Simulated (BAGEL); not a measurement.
# HF/6-311+G(d,p) (density fitting with qzvpp-jkfit) run of C2H6Si (SiMe2)

What is the energy change on altering one bond length of C2H6Si (SiMe2) at HF/6-311+G** (density fitting with qzvpp-jkfit)? 

Program for the calculation: BAGEL 1.2.2.

2 further runs of the same task are left out: 2 set aside as unsound or not needed.

### Step 1. The system as given

The species is C2H6Si (9 atoms), meant as a singlet with charge 0. SMILES: `C[Si]C`. The coordinates come from a GFN2-xTB relaxation.

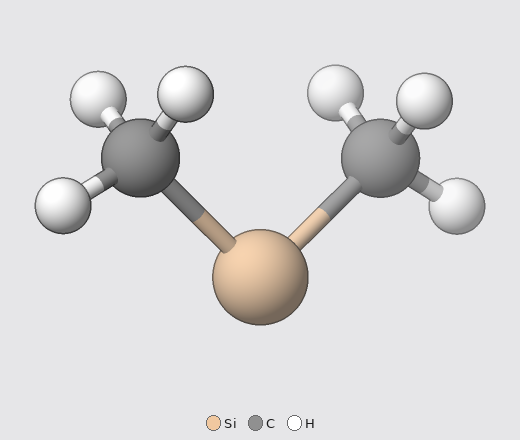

Viewed from a chosen angle; silicon light orange, carbon grey, hydrogen white.

### Step 2. A single-point energy at HF/6-311+G(d,p) (density fitting with qzvpp-jkfit)

File input.json:

```json
{ "bagel": [

{
  "title": "molecule",
  "basis": "6-311+gss.json",
  "df_basis": "qzvpp-jkfit",
  "angstrom": true,
  "geometry": [
    { "atom": "Si", "xyz": [   -0.001340,    0.011450,   -1.288740 ] },
    { "atom": "C", "xyz": [    1.461870,   -0.015910,   -0.036860 ] },
    { "atom": "H", "xyz": [    1.445300,   -0.920370,    0.572300 ] },
    { "atom": "H", "xyz": [    1.423980,    0.836260,    0.642740 ] },
    { "atom": "H", "xyz": [    2.425990,    0.015410,   -0.541030 ] },
    { "atom": "C", "xyz": [   -1.461920,    0.015870,   -0.033360 ] },
    { "atom": "H", "xyz": [   -1.455220,    0.919550,    0.577050 ] },
    { "atom": "H", "xyz": [   -1.412680,   -0.836710,    0.644780 ] },
    { "atom": "H", "xyz": [   -2.425970,   -0.025560,   -0.536870 ] }
  ]
},
{
  "title": "hf"
},
{
  "title": "print",
  "file": "orbitals.molden",
  "orbitals": true
}

]}
```

The basis set 6-311+G** is read from a file made from the Basis Set Exchange's data (not shown).

Run with:

```sh
BAGEL_NUM_THREADS=1 BAGEL input.json > input.out
```

Standard output:

```text
* using 1 threads per process

  ===============================================================
  ===============================================================

  *** Geometry ***

  { "atom" : "Si", "xyz" : [     -0.002532,      0.021637,     -2.435366 ] },
  { "atom" : "C", "xyz" : [      2.762534,     -0.030066,     -0.069655 ] },
  { "atom" : "H", "xyz" : [      2.731221,     -1.739247,      1.081490 ] },
  { "atom" : "H", "xyz" : [      2.690932,      1.580302,      1.214603 ] },
  { "atom" : "H", "xyz" : [      4.584457,      0.029121,     -1.022399 ] },
  { "atom" : "C", "xyz" : [     -2.762628,      0.029990,     -0.063041 ] },
  { "atom" : "H", "xyz" : [     -2.749967,      1.737698,      1.090466 ] },
  { "atom" : "H", "xyz" : [     -2.669578,     -1.581153,      1.218458 ] },
  { "atom" : "H", "xyz" : [     -4.584419,     -0.048301,     -1.014537 ] },

  Number of auxiliary basis functions:      386

  Since a DF basis is specified, we compute 2- and 3-index integrals:
    o Being stored without compression. Storage requirement is 0.037 GB

  Number of basis functions:      110
  Number of electrons      :       32

    * METHOD: MOLECULE                             0.18

  *** RHF ***

  === Nuclear Repulsion ===
    96.5117842243

      * DIIS with orbital gradients will be used.

  === RHF iteration (6-311+gss.json) ===
      0       -367.82376951          0.02715564           0.06
      1       -368.06506736          0.01446099           0.06
      2       -368.13444419          0.00180750           0.05
      3       -368.13776590          0.00029340           0.05
      4       -368.13788721          0.00008587           0.05
      5       -368.13789760          0.00002095           0.05
      6       -368.13789811          0.00000550           0.05
      7       -368.13789815          0.00000103           0.05
      8       -368.13789815          0.00000029           0.05
      9       -368.13789815          0.00000006           0.05
     10       -368.13789815          0.00000002           0.05
     11       -368.13789815          0.00000001           0.05
    * SCF iteration converged.

    * Permanent dipole moment:
           (   -0.000599,     0.004569,    -0.522424) a.u.

    * METHOD: HF                                   0.79

    * METHOD: PRINT                                0.03

  ===============================================================
```

Run time: 1.1 s. Hardware: 1 thread of Arm Neoverse V1, shared host; peak memory 0.12 GiB.

### Step 3. The distorted shape at the same level

File calc.json:

```json
{ "bagel": [

{
  "title": "molecule",
  "basis": "6-311+gss.json",
  "df_basis": "qzvpp-jkfit",
  "angstrom": true,
  "geometry": [
    { "atom": "Si", "xyz": [    0.011916,    0.735041,   -1.776084 ] },
    { "atom": "C", "xyz": [    1.475126,    0.707681,   -0.524204 ] },
    { "atom": "H", "xyz": [    1.445300,   -0.920370,    0.572300 ] },
    { "atom": "H", "xyz": [    1.437236,    1.559851,    0.155396 ] },
    { "atom": "H", "xyz": [    2.439246,    0.739001,   -1.028374 ] },
    { "atom": "C", "xyz": [   -1.448664,    0.739461,   -0.520704 ] },
    { "atom": "H", "xyz": [   -1.441964,    1.643141,    0.089706 ] },
    { "atom": "H", "xyz": [   -1.399424,   -0.113119,    0.157436 ] },
    { "atom": "H", "xyz": [   -2.412714,    0.698031,   -1.024214 ] }
  ]
},
{
  "title": "hf"
},
{
  "title": "print",
  "file": "orbitals.molden",
  "orbitals": true
}

]}
```

The basis set 6-311+G** is read from a file made from the Basis Set Exchange's data (not shown).

Run with:

```sh
BAGEL_NUM_THREADS=1 BAGEL calc.json > calc.out
```

Standard output:

```text
* using 1 threads per process

  ===============================================================
  ===============================================================

  *** Geometry ***

  { "atom" : "Si", "xyz" : [      0.022518,      1.389026,     -3.356312 ] },
  { "atom" : "C", "xyz" : [      2.787584,      1.337323,     -0.990602 ] },
  { "atom" : "H", "xyz" : [      2.731221,     -1.739247,      1.081490 ] },
  { "atom" : "H", "xyz" : [      2.715982,      2.947691,      0.293656 ] },
  { "atom" : "H", "xyz" : [      4.609507,      1.396509,     -1.943345 ] },
  { "atom" : "C", "xyz" : [     -2.737578,      1.397379,     -0.983988 ] },
  { "atom" : "H", "xyz" : [     -2.724917,      3.105086,      0.169520 ] },
  { "atom" : "H", "xyz" : [     -2.644528,     -0.213764,      0.297511 ] },
  { "atom" : "H", "xyz" : [     -4.559369,      1.319087,     -1.935484 ] },

  Number of auxiliary basis functions:      386

  Since a DF basis is specified, we compute 2- and 3-index integrals:
    o Being stored without compression. Storage requirement is 0.037 GB

  Number of basis functions:      110
  Number of electrons      :       32

    * METHOD: MOLECULE                             0.19

  *** RHF ***

  === Nuclear Repulsion ===
    94.2695278557

      * DIIS with orbital gradients will be used.

  === RHF iteration (6-311+gss.json) ===
      0       -367.64663339          0.02771338           0.05
      1       -367.88880846          0.01751569           0.06
      2       -367.99866081          0.00229186           0.05
      3       -368.00321235          0.00094817           0.05
      4       -368.00374837          0.00020370           0.06
      5       -368.00380111          0.00005353           0.05
      6       -368.00380485          0.00001444           0.06
      7       -368.00380513          0.00000547           0.06
      8       -368.00380518          0.00000214           0.05
      9       -368.00380519          0.00000100           0.06
     10       -368.00380519          0.00000046           0.06
     11       -368.00380519          0.00000017           0.06
     12       -368.00380519          0.00000007           0.06
     13       -368.00380519          0.00000003           0.05
     14       -368.00380519          0.00000001           0.06
     15       -368.00380519          0.00000001           0.05
    * SCF iteration converged.

    * Permanent dipole moment:
           (    0.150677,    -0.407722,    -0.121572) a.u.

    * METHOD: HF                                   1.04

    * METHOD: PRINT                                0.03

  ===============================================================
```

Run time: 1.4 s. Hardware: 1 thread of Arm Neoverse V1, shared host; peak memory 0.12 GiB.

### Step 4. Outcome

Level: HF/6-311+G** (density fitting with qzvpp-jkfit).

| quantity | value |
| --- | --- |
| first shape: total energy | -368.13790 Eh |
| first shape: dipole moment | 1.33 D |
| first shape: HOMO energy | -8.31 eV |
| first shape: LUMO energy | 0.72 eV |
| first shape: HOMO–LUMO gap | 9.03 eV |
| distorted shape: total energy | -368.00381 Eh |
| distorted shape: dipole moment | 1.15 D |
| distorted shape: HOMO energy | -8.55 eV |
| distorted shape: LUMO energy | 0.14 eV |
| distorted shape: HOMO–LUMO gap | 8.69 eV |
| energy change with the C2–H3 bond stretched from 1.091 to 1.963 Å | 3.649 eV |

What this shows: One bond (distorted shape) is far stretched, which a spin-restricted single reference describes badly; a broken-symmetry solution may lie lower. With the C2–H3 bond stretched from 1.091 to 1.963 Å the energy rises by 3.65 eV (84 kcal/mol). The first shape isn't relaxed at this level, so the change isn't measured from a minimum. A restricted reference can't describe the breaking bond well at this length.
